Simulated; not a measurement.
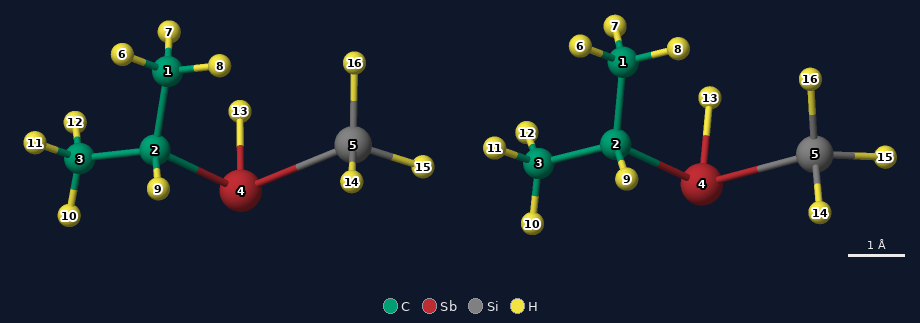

Two geometries of C₃H₁₁SbSi, drawn at one scale. One is the start of a relaxation, the other its converged end. The picture is a ball-and-stick view, seen at a tilt.

All numbers below come from an electronic-structure code, RKS PBE0-D4/def2-TZVP. Settings: force threshold 0.005 eV/Å; at most 150 steps.

**Which of the two is the end point?**

The left one is the relaxed one. The start comes from PBE-D4/def2-SVP. Over 29 accepted moves (31 points after the start) the energy falls by 7.12 kJ/mol. Largest force component: 0.59 eV/Å at the start, 0.0049 eV/Å at the end. The line search rejected the trial steps at points 20, 22 of the run, counted from 0. The forces were under the threshold at step 6 (counted from 0), but the run went on from there. The largest moves after the best rigid fit, 0.61 Å, are those of H14 and H16. Largest moves by element: H 0.61 Å, C 0.25 Å, Si 0.18 Å, Sb 0.16 Å. Near-neighbour distances that change, for instance: C2–Sb4 2.247 → 2.194 Å, Sb4–Si5 2.600 → 2.572 Å, Sb4–H13 1.738 → 1.713 Å, Si5–H14 1.508 → 1.490 Å. The run took 3.8 min on 4 threads of Arm Neoverse V2 (shared host).
